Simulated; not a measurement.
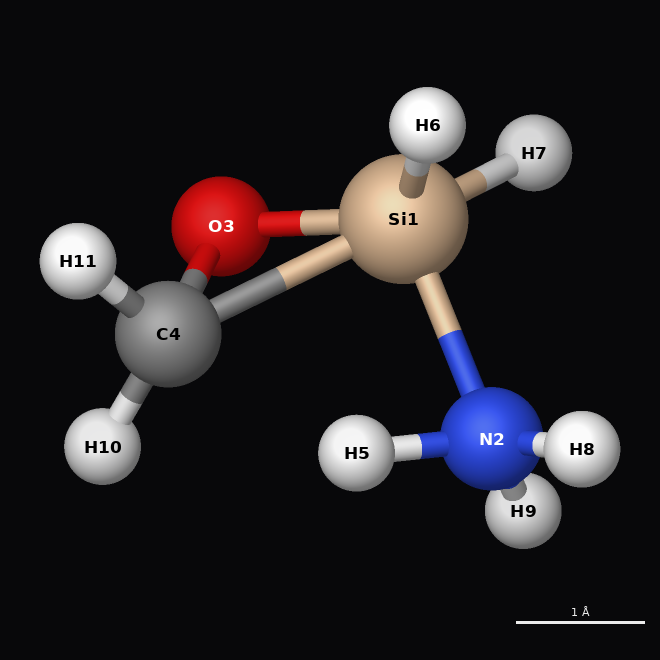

The view is orthographic, and the bar gives the scale. The computed structure is the end point of a PBE0-D4/def2-TZVP saddle-point search.

Reconstruct the coordinates (Å) as seen: x to the right, y up, z towards the viewer, origin at the mean of the atomic positions.

```xyz
11
CH7NOSi
Si   0.39   0.86  -0.24
N    1.08  -0.86   0.10
O   -1.03   0.80  -1.01
C   -1.45  -0.04   0.17
H    0.02  -0.97   0.47
H    0.58   1.59   1.04
H    1.41   1.38  -1.20
H    1.79  -0.94   0.82
H    1.33  -1.42  -0.70
H   -1.96  -0.92  -0.23
H   -2.16   0.53   0.78
```

Cost: the calculation behind this (11 atoms in its input) needed 4 s on 4 threads of Arm Neoverse V2. The host was shared with other jobs. The program was a development build.
